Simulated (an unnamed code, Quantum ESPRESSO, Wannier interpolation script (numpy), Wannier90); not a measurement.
# 2H RuCl2 monolayer in the unnamed code and in Quantum ESPRESSO with Wannier90, part 2 of 3

The same cell of 2H RuCl2 monolayer goes through two programs. Which numbers are robust?

unnamed code, and Quantum ESPRESSO with Wannier90; PBE with U = 2 eV on Ru, plane waves, spinors with spin–orbit coupling; Wannier interpolation.

So far. Step 5 (Topological invariants): All planes carry Chern number 0, so the filled bands give no quantised Hall current. Step 6 (Wannier functions): The run wrote the overlaps, projections and energies for the next step.

**7. Interpolation on dense meshes**

Level of this step: Wannier interpolation of PBE+U plane-wave DFT on spinors with spin-orbit coupling, norm-conserving fully relativistic potentials; rigid bands, intrinsic parts; majority spin along the axis (Wannier interpolation script (numpy)).

Now the model is summed over the zone. Several meshes show the convergence; the finer ones use the symmetry of the state to skip equivalent points.

A script picks the subspace from the projections, lowers the spread by a short descent, and takes spin and orbital operators from the orthonormalised projections. Pairs of states closer than 0.02 eV are damped in the spin and orbital sums (the key broadening serves the optics alone). Meshes are rounded to multiples of the Wannier mesh, and the results are averaged over the point group, which imposes its zeros and equalities. The tops of the windows are set anew from the energies on the Wannier mesh. The cell holds 16.2 Å along the normal, vacuum included. Logs give S/cm of that cell; tables and results give the sheet's conductance, and components with a current or field along the normal have no meaning. The axis is that of the majority spin, which the programs print as a positive magnetization.

The input, berry.in:

```
seed = w
model = projections
fermi_energy = -1.44936
temperature = 300
threads = 4
moments = 0.000 0.000 2.692  0.000 -0.000 0.279  0.000 0.000 0.279
meshes = 55 55 1  115 115 1  170 170 1
reduce_mesh = true
outer_window = -17.18 9.29
frozen_window = -17.18 1.73
subspace_iterations = 15
spread_steps = 150
start = atomic
broadening = 0.2
plane = -0.5 -0.5 -0.0  1 0 0  0 1 0
plane_points = 61
tight_binding_limit = true
bands_file = bands.tsv
path = 0 0 0  0.5 0 0  0.33333333 0.33333333 0  0 0 0
check_window = 1.68
```

Launch:

```console
python berry.py berry.in
```

Log:

```text
Wannier interpolation of Berry-phase quantities

 bands 55, functions 28, k-points 25 (5 5 1), neighbours 8
 states in the outer window: 43 to 46; frozen: 26 to 27
 subspace: Omega_I = 27.6374 A^2 after 15 iterations; least singular value of the projections 4.20e-01; spread descent 150 steps; share on the trial orbitals 0.9917
 total spread 32.0837 A^2
   n      centre (A)                     spread (A^2)
   1    0.0000    0.0156    8.1050     2.9342
   2    0.0001    0.0527    8.1050     2.7774
   3    0.0000   -0.0003    8.1050     0.9865
   4    0.0001   -0.0017    8.1050     1.1376
   5    0.0000    0.0051    8.1050     0.8905
   6    0.0000   -0.0006    8.1050     1.0596
[...]
sums are averaged over 12 operations of the point group (6 with time reversal)

 bands on the path within 1.68 eV of the Fermi level: miss against the run's own, r.m.s. 4.4 meV, largest 24 meV (556 levels)
 model ready after 4 s

 anomalous Hall conductivity at the Fermi level (S/cm)
   mesh            T = 0: yz          zx          xy    |  T: yz          zx          xy       seconds   points summed
   55   55    1          0.0         0.0         0.0  |         0.0         0.0         0.0       1.3      3025
  115  115    1          0.0         0.0        -0.3  |         0.0         0.0        -0.3       1.1      2500
  170  170    1          0.0         0.0        -0.3  |         0.0         0.0        -0.3       2.2      5250
 mesh 55 55 1: spin Hall z:xy x:yz y:zx      -3.4      -1.4      -5.0; orbital     -87.9     -33.5      96.6; Nernst   0.000   0.000   0.000
 mesh 115 115 1: spin Hall z:xy x:yz y:zx      -3.5      -1.4      -5.0; orbital     -87.8     -33.5      96.6; Nernst   0.000   0.000   0.000
 mesh 170 170 1: spin Hall z:xy x:yz y:zx      -3.5      -1.4      -5.0; orbital     -87.8     -33.5      96.6; Nernst   0.000   0.000   0.000
 without the off-diagonal position elements, mesh 115 115 1, at T:         0.0         0.0        -0.5
 largest part removed by the averaging on the shifted mesh 55 55 1 (noise of model and mesh): ahc 0, shc 0, ohc 0

 at the Fermi level, T = 300 K: states below 22.000, density of states 0.000 /eV a cell
[...]
plasma energies xx yy zz (eV):    0.010    0.010    0.000
 spin moment of the model (muB):    0.000    0.000    3.924
 orbital moment about the atoms (muB):   0.0000   0.0000   0.1323
 spin Hall conductivity ((hbar/e) S/cm); rows current, columns field
   x         0.0        0.0        0.0
             0.0        0.0       -1.4
             0.0        5.0        0.0
   y         0.0        0.0        1.4
             0.0        0.0        0.0
            -5.0        0.0        0.0
   z         0.0       -3.5        0.0
             3.5        0.0        0.0
             0.0        0.0        0.0
 orbital (atom-centred) Hall conductivity ((hbar/e) S/cm); rows current, columns field
   x         0.0        0.0        0.0
             0.0        0.0      -33.5
             0.0      -96.6        0.0
   y         0.0        0.0       33.5
             0.0        0.0        0.0
            96.6        0.0        0.0
   z         0.0      -87.8        0.0
            87.8        0.0        0.0
             0.0        0.0        0.0
[...]
curvature map on 61 x 61 points: largest |Omega| x y z (A^2)        0.0        0.0       51.5

 done after 11 s
```

Run time: 11 s. Hardware: 4 threads of Arm Neoverse V1, shared host; peak memory 0.13 GiB.

The model follows the run's bands within 1.68 eV of the Fermi energy to 4.4 meV r.m.s. and 24 meV at worst, inside the 50 and 400 meV that were set as limits.

On the meshes from coarse to fine the Hall conductance at 300 K reads 0.000, -0.001 and -0.001 e²/h. The value is small.

On the meshes from coarse to fine the spin Hall component z:xy at 300 K reads -0.014, -0.015 and -0.015 (hbar/e) e²/h. The value is small.

T = 300 K, mesh [170, 170, 1]. Anomalous Hall conductivity, xy against shift of the Fermi energy, zero at the neutral filling:

```
shift of the Fermi energy (eV)  anomalous Hall conductivity, xy (e²/h)
                          -1.4                                 -0.0270
                          -1.2                                  -0.152
                          -1.0                                   -2.02
                          -0.8                                   -2.56
                          -0.6                                  -0.782
                          -0.4                                  -0.988
                          -0.2                                  -0.056
                           0.0                                -0.00100
                           0.2                                  -0.052
                           0.4                                  -0.208
                           0.6                                  -0.114
                           0.8                                  -0.057
                           1.0                                  -0.262
                           1.2                                  -0.931
                           1.4                                 0.00800
```

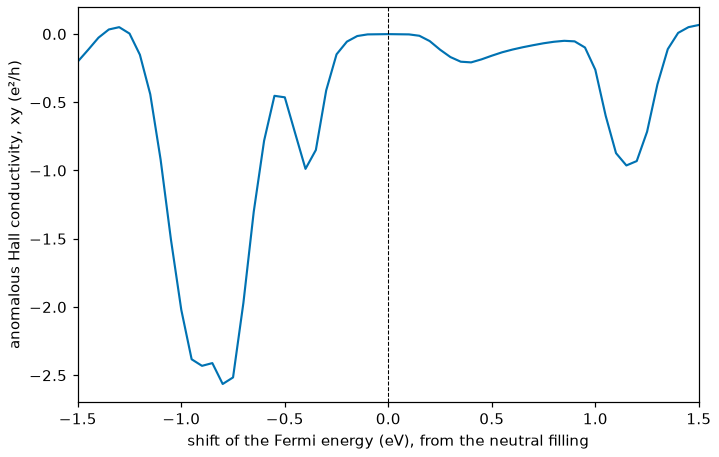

Anomalous Hall conductivity, xy against shift of the Fermi energy.

T = 300 K, mesh [170, 170, 1]. The spin Hall conductivity, z:xy by shift of the Fermi energy, zero at the neutral filling:

```
shift of the Fermi energy (eV)  spin Hall conductivity, z:xy ((hbar/e) e²/h)
                          -1.4                                       0.00300
                          -1.2                                        0.0390
                          -1.0                                         0.755
                          -0.8                                         0.478
                          -0.6                                        -0.123
                          -0.4                                         0.414
                          -0.2                                        -0.029
                           0.0                                        -0.015
                           0.2                                        -0.037
                           0.4                                        -0.106
                           0.6                                       -0.0590
                           0.8                                        -0.033
                           1.0                                        -0.137
                           1.2                                        -0.467
                           1.4                                       -0.0190
```

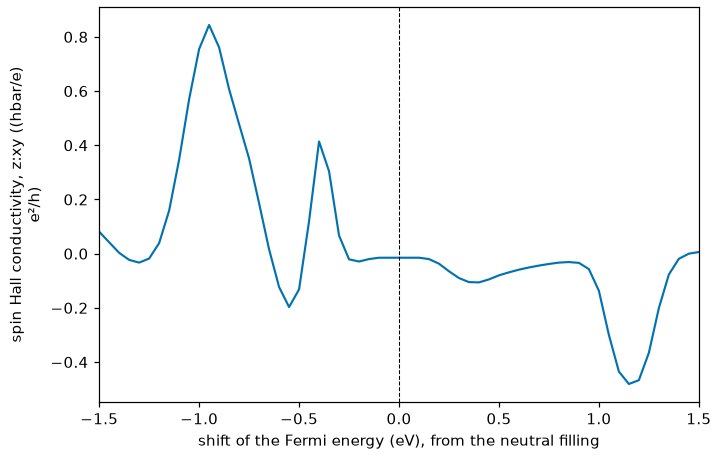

Spin Hall conductivity, z:xy, plotted against shift of the Fermi energy.

**8. Self-consistent run, Quantum ESPRESSO**

The second program starts from the same cell and the same pattern of moments (typed as fractions of the valence charge, somewhat larger).

Starting order: parallel moments, majority spin along (0.00, 0.00, 1.00).

The input, scf.in:

```
&control
  calculation = 'scf', prefix = 'w', outdir = './tmp', pseudo_dir = './pseudo'
/
&system
  ibrav = 0, nat = 3, ntyp = 2
  ecutwfc = 71
  occupations = 'smearing', smearing = 'fd', degauss = 0.003675
  nbnd = 39
  noncolin = .true., lspinorb = .true.
  starting_magnetization(1) = 0.188, angle1(1) = 0.0000, angle2(1) = 0.0000
/
&electrons
  conv_thr = 1e-09, mixing_beta = 0.4, mixing_mode = 'plain', electron_maxstep = 100
/
CELL_PARAMETERS angstrom
 3.56775563 0.00000000 0.00000000
 -1.78387782 3.08976701 -0.00000000
 0.00000000 0.00000000 16.21000000
ATOMIC_SPECIES
 Ru 1.0 Ru.upf
 Cl 1.0 Cl.upf
ATOMIC_POSITIONS crystal
 Ru -0.00000000 -0.00000000 0.50000000
 Cl 0.33333333 0.66666667 0.59989064
 Cl 0.33333333 0.66666667 0.40010936
K_POINTS automatic
 7 7 1 0 0 0
HUBBARD ortho-atomic
 U Ru-4d 2.0
```

Launch:

```console
OMP_NUM_THREADS=1 mpirun -n 4 pw.x -nk 4 -in scf.in > scf.out
```

Log:

```text
[excerpt: banner, timings and solver notes left out]
Program PWSCF v.7.5 starts
     bravais-lattice index     =            0
     lattice parameter (alat)  =       6.7421  a.u.
     unit-cell volume          =    1205.8699 (a.u.)^3
     number of atoms/cell      =            3
     number of atomic types    =            2
     number of electrons       =        30.00
     number of Kohn-Sham states=           39
[...]
Note: The following floating-point exceptions are signalling: IEEE_UNDERFLOW_FLAG
Note: The following floating-point exceptions are signalling: IEEE_UNDERFLOW_FLAG
Note: The following floating-point exceptions are signalling: IEEE_UNDERFLOW_FLAG
Note: The following floating-point exceptions are signalling: IEEE_UNDERFLOW_FLAG
Note: The following floating-point exceptions are signalling: IEEE_UNDERFLOW_FLAG
Note: The following floating-point exceptions are signalling: IEEE_UNDERFLOW_FLAG
[key lines of the parts left out:]
total magnetization       =    -0.00     0.00     3.94 Bohr mag/cell
!    total energy              =    -267.65061096 Ry
the Fermi energy is    -1.3682 ev
convergence has been achieved in  19 iterations
```

This step gave:

```
Fermi energy           : -1.368 eV
magnetization          : 0, 0, 3.94 μB
absolute magnetization : 3.95 μB
```

The run ends ferromagnetic, in the typed pattern.

**9. Non-self-consistent run**

This interface needs every point of a uniform mesh, without symmetry, and many empty states for the outer window.

The input, nscf.in:

```
&control
  calculation = 'nscf', prefix = 'w', outdir = './tmp', pseudo_dir = './pseudo', verbosity = 'low'
/
&system
  ibrav = 0, nat = 3, ntyp = 2
  ecutwfc = 71
  occupations = 'smearing', smearing = 'fd', degauss = 0.003675
  nbnd = 102
  noncolin = .true., lspinorb = .true.
  starting_magnetization(1) = 0.188, angle1(1) = 0.0000, angle2(1) = 0.0000
  nosym = .true., noinv = .true.
/
&electrons
  conv_thr = 1e-09, mixing_beta = 0.4, mixing_mode = 'plain', electron_maxstep = 100, diago_full_acc = .true.
/
CELL_PARAMETERS angstrom
 3.56775563 0.00000000 0.00000000
 -1.78387782 3.08976701 -0.00000000
 0.00000000 0.00000000 16.21000000
ATOMIC_SPECIES
 Ru 1.0 Ru.upf
 Cl 1.0 Cl.upf
ATOMIC_POSITIONS crystal
 Ru -0.00000000 -0.00000000 0.50000000
 Cl 0.33333333 0.66666667 0.59989064
 Cl 0.33333333 0.66666667 0.40010936
K_POINTS crystal
25
 0.0000000000 0.0000000000 0.0000000000 0.04000000
 0.0000000000 0.2000000000 0.0000000000 0.04000000
 0.0000000000 0.4000000000 0.0000000000 0.04000000
 ... (the rest of the uniform mesh)
HUBBARD ortho-atomic
 U Ru-4d 2.0
```

Launch:

```console
OMP_NUM_THREADS=1 mpirun -n 4 pw.x -nk 4 -in nscf.in > nscf.out
```

Log:

```text
[excerpt: banner, timings and solver notes left out]
[banner, memory and clock lines left out]
     bravais-lattice index     =            0
     lattice parameter (alat)  =       6.7421  a.u.
     unit-cell volume          =    1205.8699 (a.u.)^3
     number of atoms/cell      =            3
     number of atomic types    =            2
     number of electrons       =        30.00
     number of Kohn-Sham states=          102
     kinetic-energy cutoff     =      71.0000  Ry
     charge density cutoff     =     284.0000  Ry
[...]
Hubbard U routines
Note: The following floating-point exceptions are signalling: IEEE_UNDERFLOW_FLAG
Note: The following floating-point exceptions are signalling: IEEE_UNDERFLOW_FLAG
Note: The following floating-point exceptions are signalling: IEEE_UNDERFLOW_FLAG
Note: The following floating-point exceptions are signalling: IEEE_UNDERFLOW_FLAG
Note: The following floating-point exceptions are signalling: IEEE_UNDERFLOW_FLAG
Note: The following floating-point exceptions are signalling: IEEE_UNDERFLOW_FLAG
Note: The following floating-point exceptions are signalling: IEEE_UNDERFLOW_FLAG
[key lines of the parts left out:]
the Fermi energy is    -1.3434 ev
```

Hardware: 4 MPI ranks.

**10. The interface to Wannier90**

Overlaps between neighbouring points give spreads and the position operator; the spin matrices serve the spin current.

The input, pw2wan.in:

```
&inputpp
  outdir = './tmp', prefix = 'w', seedname = 'w'
  write_mmn = .true., write_amn = .true., write_spn = .true., spn_formatted = .true.
/
```

Launch:

```console
OMP_NUM_THREADS=1 mpirun -n 4 pw2wannier90.x -in pw2wan.in > pw2wannier90.out
```

Log:

```text
[excerpt: banner, timings and solver notes left out]
[banner, memory and clock lines left out]
     Reading nscf_save data
     ./tmp/w.save/
     IMPORTANT: XC functional enforced from input :
     Exchange-correlation= PBE
                           (   1   4   3   4   0   0   0)
     Any further DFT definition will be discarded
     Please, verify this is what you really want
     Reading collected, re-writing distributed wavefunctions
      Spin CASE ( non-collinear )
  Wannier mode is: standalone
  -----------------
  *** Reading nnkp
  -----------------
[...]
0.000000    0.000000    2.271736  2  1  1    1.000000
[... cut ...]
  *** Compute  A projections
  Number of local k points =       25
  AMN calculated
  ---------------
  *** Compute  M
  ---------------
  Number of local k points =       25
  MMN calculated
  ------------------
  *** Compute  Spin
  ------------------
  Number of local k points =       25
  SPIN calculated
  *** Orbital terms are not computed
  *** SHC terms are not computed
  ----------------
  *** Write bands
  ----------------
  *** Plot info is not printed
  *** Parity info is not printed
  ------------
  *** Stop pp
  ------------
     Internal routines:
     Internal routines:
```

**11. Wannier90**

The subspace is chosen for smoothness across the zone with the frozen states kept; with no localisation steps the functions are the projections of the trial orbitals on that subspace.

The input, w.win:

```
num_wann = 28
num_bands = 94
exclude_bands = 1-8
dis_win_max = 19.31
dis_froz_max = 1.91
dis_num_iter = 100
dis_conv_tol = 1e-7
dis_mix_ratio = 0.8
num_iter = 0
conv_tol = 1e-6
conv_window = 4
num_print_cycles = 50
guiding_centres = true
spinors = true
spn_formatted = true
write_u_matrices = true
begin projections
f=-0.000000,-0.000000,0.500000:s;d
f=0.333333,0.666667,0.599891:s;p
f=0.333333,0.666667,0.400109:s;p
end projections
begin unit_cell_cart
ang
 3.56775563 0.00000000 0.00000000
 -1.78387782 3.08976701 -0.00000000
 0.00000000 0.00000000 16.21000000
end unit_cell_cart
begin atoms_frac
Ru -0.00000000 -0.00000000 0.50000000
Cl 0.33333333 0.66666667 0.59989064
Cl 0.33333333 0.66666667 0.40010936
end atoms_frac
mp_grid = 5 5 1
begin kpoints
 0.0000000000 0.0000000000 0.0000000000
 0.0000000000 0.2000000000 0.0000000000
 0.0000000000 0.4000000000 0.0000000000
 ... (the rest of the uniform mesh)
end kpoints
```

Launch:

```console
OMP_NUM_THREADS=1 mpirun -n 4 wannier90.x w > wannier90.out
```

Log:

```text
[excerpt: banners, tables of k-points and intermediate centres left out]
                                    SYSTEM
                                    ------
                              Lattice Vectors (Ang)
                    a_1     3.567756   0.000000   0.000000
                    a_2    -1.783878   3.089767  -0.000000
                    a_3     0.000000   0.000000  16.210000
                   Unit Cell Volume:     178.69148  (Ang^3)
                        Reciprocal-Space Vectors (Ang^-1)
                    b_1     1.761103   1.016773  -0.000000
[...]
 All done: wannier90 exiting
```

This step gave:

* gauge-invariant spread: 26.06 Å²
* diagonal spread: 0.02179 Å²
* off-diagonal spread: 7.222 Å²
* total spread: 33.30 Å²

Interpolated by postw90 (geninterp) along a path through the zone, the model misses the run's bands near the Fermi energy by 4.6 meV r.m.s. (19 meV at most).

[end of part 2 of 3]

[Logs and program files are shortened in this print: banners, set-up blocks, solver, clock and traceback lines can be left out without a mark of their own.]

[Logs are printed without paths, hosts, clocks, repeated set-up lines and the standing remarks that a program may print on its own settings, such as how far it seeks lower states.]

[Hosts, paths, dates, database ids (printed as entryN), source tags and the programs' standing remarks are cut or masked in the printed files.]

[Where a cell is said to come from a database of computed structures, the database is the Materials Project.]

[Lattice constants of own cells that a recipe calls measured were typed without a cited source.]
